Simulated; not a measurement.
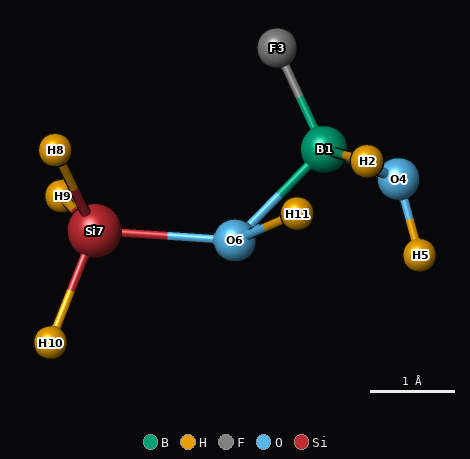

*The structure as given in the input (ball-and-stick view, seen at a tilt; atoms are numbered from 1 in the order of the input).*

## Molecular dynamics of BSiH6O2F (part 1 of 4)

The run: molecular dynamics of BSiH6O2F. Method and program: RHF/6-31G*.

It belongs to a series of runs on one base structure; here: dynamics from the highest image of the converged band. Figures and captions count atoms from 1; the log counts them from 0 in places.

Log
```
Engine: dft, aarch64-unknown-linux-gnu
Functional definition: HF
  exchange = exact_x
  correlation = 0
950 factors; integrals over basis functions are off by at most 5.0e-4 eV
mean field evaluation 1: about -15406.2954 eV, gradient 4.4e1 eV
mean field evaluation 2: about -15406.3735 eV, gradient 4.4e1 eV
mean field evaluation 4: about -15410.2275 eV, gradient 3.3e0 eV
mean field evaluation 8: about -15410.2644 eV, gradient 1.9e-4 eV
mean field -15410.26444524 eV, -566.3167729103 hartree, gradient 1.8e-5 eV, S^2 0.000000; 0 other end points of the search recorded, 0 dependent functions left out
the calculation of the forces begins
reference -15410.26444524 eV, -566.3167729103 hartree; 25, 25 occupied and 66, 66 virtual orbitals, 950 factors
md step     0: t =     0.00 fs  T =   300.0 K  F+E_penalty+E_count = -15410.26444524 eV  E_kin = 0.349002 eV  conserved = -15409.91544325 eV  (32 SCF iters)
these checks for a lower state are left out or cut short: starts, cluster_reference, orbital_swaps, neighbouring_geometries, increment
950 factors; integrals over basis functions are off by at most 5.2e-4 eV
mean field evaluation 16: about -15410.2576 eV, gradient 1.2e-3 eV
mean field -15410.25760661 eV, -566.3165215950 hartree, gradient 1.1e-5 eV, S^2 0.000000; 0 other end points of the search recorded, 0 dependent functions left out
the calculation of the forces begins
reference -15410.25760661 eV, -566.3165215950 hartree; 25, 25 occupied and 66, 66 virtual orbitals, 950 factors
md step     1: t =     0.50 fs  T =   294.3 K  F+E_penalty+E_count = -15410.25760661 eV  E_kin = 0.342361 eV  conserved = -15409.91524537 eV  (33 SCF iters)
[... from here on the SCF iterations and repeated set-up lines of each step are left out, up to the last step ...]
md step     2: t =     1.00 fs  T =   279.3 K  F+E_penalty+E_count = -15410.23979419 eV  E_kin = 0.324952 eV  conserved = -15409.91484196 eV  (33 SCF iters)
md step     3: t =     1.50 fs  T =   260.3 K  F+E_penalty+E_count = -15410.21719834 eV  E_kin = 0.302801 eV  conserved = -15409.91439734 eV  (33 SCF iters)
md step     4: t =     2.00 fs  T =   243.0 K  F+E_penalty+E_count = -15410.19677585 eV  E_kin = 0.282740 eV  conserved = -15409.91403543 eV  (34 SCF iters)
md step     5: t =     2.50 fs  T =   232.5 K  F+E_penalty+E_count = -15410.18425573 eV  E_kin = 0.270444 eV  conserved = -15409.91381210 eV  (33 SCF iters)
md step     6: t =     3.00 fs  T =   231.7 K  F+E_penalty+E_count = -15410.18322768 eV  E_kin = 0.269517 eV  conserved = -15409.91371028 eV  (33 SCF iters)
md step     7: t =     3.50 fs  T =   242.2 K  F+E_penalty+E_count = -15410.19542843 eV  E_kin = 0.281782 eV  conserved = -15409.91364617 eV  (33 SCF iters)
md step     8: t =     4.00 fs  T =   265.3 K  F+E_penalty+E_count = -15410.22213144 eV  E_kin = 0.308637 eV  conserved = -15409.91349486 eV  (33 SCF iters)
md step     9: t =     4.50 fs  T =   303.4 K  F+E_penalty+E_count = -15410.26617149 eV  E_kin = 0.353000 eV  conserved = -15409.91317118 eV  (34 SCF iters)
md step    10: t =     5.00 fs  T =   361.5 K  F+E_penalty+E_count = -15410.33329285 eV  E_kin = 0.420506 eV  conserved = -15409.91278694 eV  (32 SCF iters)
md step    11: t =     5.50 fs  T =   445.0 K  F+E_penalty+E_count = -15410.43049861 eV  E_kin = 0.517689 eV  conserved = -15409.91280946 eV  (32 SCF iters)
md step    12: t =     6.00 fs  T =   554.7 K  F+E_penalty+E_count = -15410.55930262 eV  E_kin = 0.645300 eV  conserved = -15409.91400248 eV  (31 SCF iters)
md step    13: t =     6.50 fs  T =   677.8 K  F+E_penalty+E_count = -15410.70536446 eV  E_kin = 0.788557 eV  conserved = -15409.91680755 eV  (32 SCF iters)
md step    14: t =     7.00 fs  T =   786.0 K  F+E_penalty+E_count = -15410.83435085 eV  E_kin = 0.914399 eV  conserved = -15409.91995228 eV  (31 SCF iters)
md step    15: t =     7.50 fs  T =   854.6 K  F+E_penalty+E_count = -15410.91367794 eV  E_kin = 0.994200 eV  conserved = -15409.91947789 eV  (31 SCF iters)
md step    16: t =     8.00 fs  T =   906.0 K  F+E_penalty+E_count = -15410.96714074 eV  E_kin = 1.053944 eV  conserved = -15409.91319708 eV  (32 SCF iters)
md step    17: t =     8.50 fs  T =  1016.1 K  F+E_penalty+E_count = -15411.09142468 eV  E_kin = 1.182027 eV  conserved = -15409.90939765 eV  (32 SCF iters)
md step    18: t =     9.00 fs  T =  1222.7 K  F+E_penalty+E_count = -15411.33773948 eV  E_kin = 1.422416 eV  conserved = -15409.91532381 eV  (32 SCF iters)
md step    19: t =     9.50 fs  T =  1461.4 K  F+E_penalty+E_count = -15411.62189078 eV  E_kin = 1.700048 eV  conserved = -15409.92184311 eV  (36 SCF iters)
md step    20: t =    10.00 fs  T =  1649.8 K  F+E_penalty+E_count = -15411.84135256 eV  E_kin = 1.919260 eV  conserved = -15409.92209296 eV  (32 SCF iters)
md step    21: t =    10.50 fs  T =  1770.7 K  F+E_penalty+E_count = -15411.97885805 eV  E_kin = 2.059954 eV  conserved = -15409.91890447 eV  (32 SCF iters)
md step    22: t =    11.00 fs  T =  1855.4 K  F+E_penalty+E_count = -15412.07431761 eV  E_kin = 2.158468 eV  conserved = -15409.91584988 eV  (32 SCF iters)
md step    23: t =    11.50 fs  T =  1941.0 K  F+E_penalty+E_count = -15412.17214865 eV  E_kin = 2.258016 eV  conserved = -15409.91413222 eV  (32 SCF iters)
md step    24: t =    12.00 fs  T =  2050.4 K  F+E_penalty+E_count = -15412.29907792 eV  E_kin = 2.385366 eV  conserved = -15409.91371165 eV  (32 SCF iters)
md step    25: t =    12.50 fs  T =  2190.0 K  F+E_penalty+E_count = -15412.46206905 eV  E_kin = 2.547706 eV  conserved = -15409.91436342 eV  (32 SCF iters)
md step    26: t =    13.00 fs  T =  2350.7 K  F+E_penalty+E_count = -15412.65077850 eV  E_kin = 2.734693 eV  conserved = -15409.91608596 eV  (32 SCF iters)
md step    27: t =    13.50 fs  T =  2509.1 K  F+E_penalty+E_count = -15412.83795339 eV  E_kin = 2.918967 eV  conserved = -15409.91898622 eV  (32 SCF iters)
md step    28: t =    14.00 fs  T =  2628.4 K  F+E_penalty+E_count = -15412.98003027 eV  E_kin = 3.057683 eV  conserved = -15409.92234711 eV  (32 SCF iters)
md step    29: t =    14.50 fs  T =  2672.6 K  F+E_penalty+E_count = -15413.03226182 eV  E_kin = 3.109188 eV  conserved = -15409.92307396 eV  (32 SCF iters)
md step    30: t =    15.00 fs  T =  2646.7 K  F+E_penalty+E_count = -15412.99639865 eV  E_kin = 3.078962 eV  conserved = -15409.91743615 eV  (32 SCF iters)
md step    31: t =    15.50 fs  T =  2624.3 K  F+E_penalty+E_count = -15412.96348135 eV  E_kin = 3.052990 eV  conserved = -15409.91049148 eV  (32 SCF iters)
md step    32: t =    16.00 fs  T =  2679.7 K  F+E_penalty+E_count = -15413.03087341 eV  E_kin = 3.117438 eV  conserved = -15409.91343517 eV  (32 SCF iters)
md step    33: t =    16.50 fs  T =  2782.0 K  F+E_penalty+E_count = -15413.15761858 eV  E_kin = 3.236373 eV  conserved = -15409.92124529 eV  (32 SCF iters)
md step    34: t =    17.00 fs  T =  2840.4 K  F+E_penalty+E_count = -15413.22766231 eV  E_kin = 3.304366 eV  conserved = -15409.92329657 eV  (32 SCF iters)
md step    35: t =    17.50 fs  T =  2817.2 K  F+E_penalty+E_count = -15413.19762880 eV  E_kin = 3.277374 eV  conserved = -15409.92025436 eV  (32 SCF iters)
md step    36: t =    18.00 fs  T =  2739.3 K  F+E_penalty+E_count = -15413.10312665 eV  E_kin = 3.186697 eV  conserved = -15409.91642916 eV  (32 SCF iters)
md step    37: t =    18.50 fs  T =  2652.1 K  F+E_penalty+E_count = -15412.99915415 eV  E_kin = 3.085305 eV  conserved = -15409.91384900 eV  (32 SCF iters)
md step    38: t =    19.00 fs  T =  2589.7 K  F+E_penalty+E_count = -15412.92553514 eV  E_kin = 3.012751 eV  conserved = -15409.91278380 eV  (31 SCF iters)
md step    39: t =    19.50 fs  T =  2567.0 K  F+E_penalty+E_count = -15412.89935932 eV  E_kin = 2.986338 eV  conserved = -15409.91302169 eV  (33 SCF iters)
md step    40: t =    20.00 fs  T =  2580.9 K  F+E_penalty+E_count = -15412.91684423 eV  E_kin = 3.002435 eV  conserved = -15409.91440894 eV  (33 SCF iters)
md step    41: t =    20.50 fs  T =  2612.2 K  F+E_penalty+E_count = -15412.95576893 eV  E_kin = 3.038871 eV  conserved = -15409.91689822 eV  (31 SCF iters)
md step    42: t =    21.00 fs  T =  2628.2 K  F+E_penalty+E_count = -15412.97762719 eV  E_kin = 3.057497 eV  conserved = -15409.92013031 eV  (35 SCF iters)
md step    43: t =    21.50 fs  T =  2590.8 K  F+E_penalty+E_count = -15412.93632581 eV  E_kin = 3.014019 eV  conserved = -15409.92230692 eV  (32 SCF iters)
md step    44: t =    22.00 fs  T =  2483.6 K  F+E_penalty+E_count = -15412.80894769 eV  E_kin = 2.889299 eV  conserved = -15409.91964829 eV  (32 SCF iters)
md step    45: t =    22.50 fs  T =  2351.7 K  F+E_penalty+E_count = -15412.64756338 eV  E_kin = 2.735772 eV  conserved = -15409.91179116 eV  (32 SCF iters)
md step    46: t =    23.00 fs  T =  2286.5 K  F+E_penalty+E_count = -15412.56899317 eV  E_kin = 2.660008 eV  conserved = -15409.90898493 eV  (33 SCF iters)
md step    47: t =    23.50 fs  T =  2317.0 K  F+E_penalty+E_count = -15412.61163848 eV  E_kin = 2.695467 eV  conserved = -15409.91617154 eV  (32 SCF iters)
md step    48: t =    24.00 fs  T =  2365.2 K  F+E_penalty+E_count = -15412.67379758 eV  E_kin = 2.751557 eV  conserved = -15409.92224046 eV  (32 SCF iters)
md step    49: t =    24.50 fs  T =  2352.2 K  F+E_penalty+E_count = -15412.65803003 eV  E_kin = 2.736394 eV  conserved = -15409.92163645 eV  (32 SCF iters)
md step    50: t =    25.00 fs  T =  2271.6 K  F+E_penalty+E_count = -15412.56055271 eV  E_kin = 2.642664 eV  conserved = -15409.91788828 eV  (32 SCF iters)
md step    51: t =    25.50 fs  T =  2163.7 K  F+E_penalty+E_count = -15412.43157916 eV  E_kin = 2.517166 eV  conserved = -15409.91441336 eV  (32 SCF iters)
md step    52: t =    26.00 fs  T =  2072.4 K  F+E_penalty+E_count = -15412.32327520 eV  E_kin = 2.410950 eV  conserved = -15409.91232561 eV  (33 SCF iters)
md step    53: t =    26.50 fs  T =  2026.0 K  F+E_penalty+E_count = -15412.26865216 eV  E_kin = 2.356977 eV  conserved = -15409.91167521 eV  (33 SCF iters)
md step    54: t =    27.00 fs  T =  2033.7 K  F+E_penalty+E_count = -15412.27827543 eV  E_kin = 2.365917 eV  conserved = -15409.91235887 eV  (33 SCF iters)
md step    55: t =    27.50 fs  T =  2086.0 K  F+E_penalty+E_count = -15412.34113120 eV  E_kin = 2.426756 eV  conserved = -15409.91437472 eV  (33 SCF iters)
md step    56: t =    28.00 fs  T =  2155.6 K  F+E_penalty+E_count = -15412.42533805 eV  E_kin = 2.507711 eV  conserved = -15409.91762730 eV  (32 SCF iters)
md step    57: t =    28.50 fs  T =  2201.3 K  F+E_penalty+E_count = -15412.48195136 eV  E_kin = 2.560817 eV  conserved = -15409.92113468 eV  (32 SCF iters)
md step    58: t =    29.00 fs  T =  2185.2 K  F+E_penalty+E_count = -15412.46389735 eV  E_kin = 2.542088 eV  conserved = -15409.92180904 eV  (32 SCF iters)
md step    59: t =    29.50 fs  T =  2112.6 K  F+E_penalty+E_count = -15412.37374176 eV  E_kin = 2.457700 eV  conserved = -15409.91604214 eV  (32 SCF iters)
md step    60: t =    30.00 fs  T =  2060.8 K  F+E_penalty+E_count = -15412.30580530 eV  E_kin = 2.397390 eV  conserved = -15409.90841526 eV  (33 SCF iters)
md step    61: t =    30.50 fs  T =  2113.0 K  F+E_penalty+E_count = -15412.36861600 eV  E_kin = 2.458098 eV  conserved = -15409.91051847 eV  (25 SCF iters)
md step    62: t =    31.00 fs  T =  2247.1 K  F+E_penalty+E_count = -15412.53304223 eV  E_kin = 2.614145 eV  conserved = -15409.91889731 eV  (32 SCF iters)
md step    63: t =    31.50 fs  T =  2366.8 K  F+E_penalty+E_count = -15412.67574427 eV  E_kin = 2.753396 eV  conserved = -15409.92234876 eV  (32 SCF iters)
md step    64: t =    32.00 fs  T =  2417.9 K  F+E_penalty+E_count = -15412.73312038 eV  E_kin = 2.812833 eV  conserved = -15409.92028746 eV  (33 SCF iters)
md step    65: t =    32.50 fs  T =  2414.2 K  F+E_penalty+E_count = -15412.72531521 eV  E_kin = 2.808559 eV  conserved = -15409.91675604 eV  (32 SCF iters)
md step    66: t =    33.00 fs  T =  2396.7 K  F+E_penalty+E_count = -15412.70214758 eV  E_kin = 2.788155 eV  conserved = -15409.91399238 eV  (32 SCF iters)
md step    67: t =    33.50 fs  T =  2401.3 K  F+E_penalty+E_count = -15412.70602988 eV  E_kin = 2.793509 eV  conserved = -15409.91252052 eV  (33 SCF iters)
md step    68: t =    34.00 fs  T =  2448.2 K  F+E_penalty+E_count = -15412.76044260 eV  E_kin = 2.848096 eV  conserved = -15409.91234635 eV  (33 SCF iters)
md step    69: t =    34.50 fs  T =  2539.8 K  F+E_penalty+E_count = -15412.86814655 eV  E_kin = 2.954638 eV  conserved = -15409.91350842 eV  (33 SCF iters)
md step    70: t =    35.00 fs  T =  2659.8 K  F+E_penalty+E_count = -15413.01039841 eV  E_kin = 3.094283 eV  conserved = -15409.91611533 eV  (32 SCF iters)
md step    71: t =    35.50 fs  T =  2773.6 K  F+E_penalty+E_count = -15413.14657031 eV  E_kin = 3.226678 eV  conserved = -15409.91989207 eV  (32 SCF iters)
md step    72: t =    36.00 fs  T =  2835.4 K  F+E_penalty+E_count = -15413.22159122 eV  E_kin = 3.298575 eV  conserved = -15409.92301641 eV  (32 SCF iters)
md step    73: t =    36.50 fs  T =  2816.1 K  F+E_penalty+E_count = -15413.19751509 eV  E_kin = 3.276119 eV  conserved = -15409.92139637 eV  (32 SCF iters)
md step    74: t =    37.00 fs  T =  2748.9 K  F+E_penalty+E_count = -15413.11143089 eV  E_kin = 3.197854 eV  conserved = -15409.91357640 eV  (32 SCF iters)
md step    75: t =    37.50 fs  T =  2726.8 K  F+E_penalty+E_count = -15413.08133160 eV  E_kin = 3.172212 eV  conserved = -15409.90911988 eV  (32 SCF iters)
md step    76: t =    38.00 fs  T =  2797.5 K  F+E_penalty+E_count = -15413.16951028 eV  E_kin = 3.254419 eV  conserved = -15409.91509123 eV  (32 SCF iters)
md step    77: t =    38.50 fs  T =  2897.7 K  F+E_penalty+E_count = -15413.29262587 eV  E_kin = 3.370995 eV  conserved = -15409.92163108 eV  (32 SCF iters)
md step    78: t =    39.00 fs  T =  2944.8 K  F+E_penalty+E_count = -15413.34786298 eV  E_kin = 3.425800 eV  conserved = -15409.92206260 eV  (31 SCF iters)
md step    79: t =    39.50 fs  T =  2919.7 K  F+E_penalty+E_count = -15413.31577001 eV  E_kin = 3.396626 eV  conserved = -15409.91914394 eV  (31 SCF iters)
md step    80: t =    40.00 fs  T =  2851.3 K  F+E_penalty+E_count = -15413.23311385 eV  E_kin = 3.317015 eV  conserved = -15409.91609892 eV  (32 SCF iters)
md step    81: t =    40.50 fs  T =  2777.2 K  F+E_penalty+E_count = -15413.14484234 eV  E_kin = 3.230831 eV  conserved = -15409.91401123 eV  (32 SCF iters)
md step    82: t =    41.00 fs  T =  2725.5 K  F+E_penalty+E_count = -15413.08368489 eV  E_kin = 3.170680 eV  conserved = -15409.91300494 eV  (31 SCF iters)
md step    83: t =    41.50 fs  T =  2710.0 K  F+E_penalty+E_count = -15413.06572840 eV  E_kin = 3.152602 eV  conserved = -15409.91312681 eV  (32 SCF iters)
md step    84: t =    42.00 fs  T =  2728.6 K  F+E_penalty+E_count = -15413.08881800 eV  E_kin = 3.174252 eV  conserved = -15409.91456646 eV  (32 SCF iters)
md step    85: t =    42.50 fs  T =  2761.5 K  F+E_penalty+E_count = -15413.13002781 eV  E_kin = 3.212567 eV  conserved = -15409.91746109 eV  (35 SCF iters)
md step    86: t =    43.00 fs  T =  2771.7 K  F+E_penalty+E_count = -15413.14555414 eV  E_kin = 3.224431 eV  conserved = -15409.92112305 eV  (32 SCF iters)
md step    87: t =    43.50 fs  T =  2718.4 K  F+E_penalty+E_count = -15413.08507571 eV  E_kin = 3.162369 eV  conserved = -15409.92270647 eV  (32 SCF iters)
md step    88: t =    44.00 fs  T =  2594.8 K  F+E_penalty+E_count = -15412.93681477 eV  E_kin = 3.018663 eV  conserved = -15409.91815221 eV  (32 SCF iters)
md step    89: t =    44.50 fs  T =  2465.0 K  F+E_penalty+E_count = -15412.77811641 eV  E_kin = 2.867654 eV  conserved = -15409.91046238 eV  (32 SCF iters)
md step    90: t =    45.00 fs  T =  2413.9 K  F+E_penalty+E_count = -15412.71929420 eV  E_kin = 2.808168 eV  conserved = -15409.91112606 eV  (33 SCF iters)
md step    91: t =    45.50 fs  T =  2435.4 K  F+E_penalty+E_count = -15412.75188394 eV  E_kin = 2.833237 eV  conserved = -15409.91864661 eV  (32 SCF iters)
md step    92: t =    46.00 fs  T =  2445.7 K  F+E_penalty+E_count = -15412.76705629 eV  E_kin = 2.845150 eV  conserved = -15409.92190591 eV  (32 SCF iters)
md step    93: t =    46.50 fs  T =  2394.4 K  F+E_penalty+E_count = -15412.70535620 eV  E_kin = 2.785542 eV  conserved = -15409.91981459 eV  (32 SCF iters)
md step    94: t =    47.00 fs  T =  2295.7 K  F+E_penalty+E_count = -15412.58717992 eV  E_kin = 2.670698 eV  conserved = -15409.91648234 eV  (32 SCF iters)
md step    95: t =    47.50 fs  T =  2187.7 K  F+E_penalty+E_count = -15412.45904158 eV  E_kin = 2.544987 eV  conserved = -15409.91405501 eV  (32 SCF iters)
md step    96: t =    48.00 fs  T =  2102.0 K  F+E_penalty+E_count = -15412.35812597 eV  E_kin = 2.445369 eV  conserved = -15409.91275699 eV  (32 SCF iters)
md step    97: t =    48.50 fs  T =  2056.8 K  F+E_penalty+E_count = -15412.30516626 eV  E_kin = 2.392770 eV  conserved = -15409.91239608 eV  (33 SCF iters)
md step    98: t =    49.00 fs  T =  2056.8 K  F+E_penalty+E_count = -15412.30574229 eV  E_kin = 2.392724 eV  conserved = -15409.91301868 eV  (33 SCF iters)
md step    99: t =    49.50 fs  T =  2092.7 K  F+E_penalty+E_count = -15412.34944121 eV  E_kin = 2.434545 eV  conserved = -15409.91489662 eV  (33 SCF iters)
md step   100: t =    50.00 fs  T =  2139.3 K  F+E_penalty+E_count = -15412.40682048 eV  E_kin = 2.488781 eV  conserved = -15409.91803956 eV  (32 SCF iters)
md step   101: t =    50.50 fs  T =  2158.5 K  F+E_penalty+E_count = -15412.43212662 eV  E_kin = 2.511077 eV  conserved = -15409.92105007 eV  (31 SCF iters)
md step   102: t =    51.00 fs  T =  2121.7 K  F+E_penalty+E_count = -15412.38838398 eV  E_kin = 2.468235 eV  conserved = -15409.92014937 eV  (31 SCF iters)
md step   103: t =    51.50 fs  T =  2053.3 K  F+E_penalty+E_count = -15412.30188411 eV  E_kin = 2.388697 eV  conserved = -15409.91318690 eV  (32 SCF iters)
md step   104: t =    52.00 fs  T =  2037.7 K  F+E_penalty+E_count = -15412.27899331 eV  E_kin = 2.370483 eV  conserved = -15409.90851066 eV  (33 SCF iters)
md step   105: t =    52.50 fs  T =  2123.3 K  F+E_penalty+E_count = -15412.38428877 eV  E_kin = 2.470080 eV  conserved = -15409.91420835 eV  (33 SCF iters)
md step   106: t =    53.00 fs  T =  2249.6 K  F+E_penalty+E_count = -15412.53825163 eV  E_kin = 2.617107 eV  conserved = -15409.92114507 eV  (33 SCF iters)
md step   107: t =    53.50 fs  T =  2331.5 K  F+E_penalty+E_count = -15412.63389848 eV  E_kin = 2.712328 eV  conserved = -15409.92157030 eV  (34 SCF iters)
md step   108: t =    54.00 fs  T =  2350.0 K  F+E_penalty+E_count = -15412.65199167 eV  E_kin = 2.733805 eV  conserved = -15409.91818648 eV  (32 SCF iters)
md step   109: t =    54.50 fs  T =  2338.7 K  F+E_penalty+E_count = -15412.63560067 eV  E_kin = 2.720684 eV  conserved = -15409.91491707 eV  (32 SCF iters)
md step   110: t =    55.00 fs  T =  2337.7 K  F+E_penalty+E_count = -15412.63271993 eV  E_kin = 2.719566 eV  conserved = -15409.91315356 eV  (33 SCF iters)
md step   111: t =    55.50 fs  T =  2371.1 K  F+E_penalty+E_count = -15412.67114073 eV  E_kin = 2.758366 eV  conserved = -15409.91277488 eV  (33 SCF iters)
md step   112: t =    56.00 fs  T =  2444.6 K  F+E_penalty+E_count = -15412.75734769 eV  E_kin = 2.843946 eV  conserved = -15409.91340120 eV  (33 SCF iters)
md step   113: t =    56.50 fs  T =  2549.8 K  F+E_penalty+E_count = -15412.88124209 eV  E_kin = 2.966282 eV  conserved = -15409.91496008 eV  (33 SCF iters)
md step   114: t =    57.00 fs  T =  2664.8 K  F+E_penalty+E_count = -15413.01768766 eV  E_kin = 3.100083 eV  conserved = -15409.91760427 eV  (32 SCF iters)
```

Cost: the run behind this (11 atoms in its input) took 6 min on one thread of Arm Neoverse V1, with a peak memory of 0.17 GiB. Launch command: `dft run input.yaml --threads 1 --pin off --max-ram 2048MiB --backend cpu --events-out ev --progress --plain --runs-dir out`. The host was shared, so the time is rough. The program was a development build.
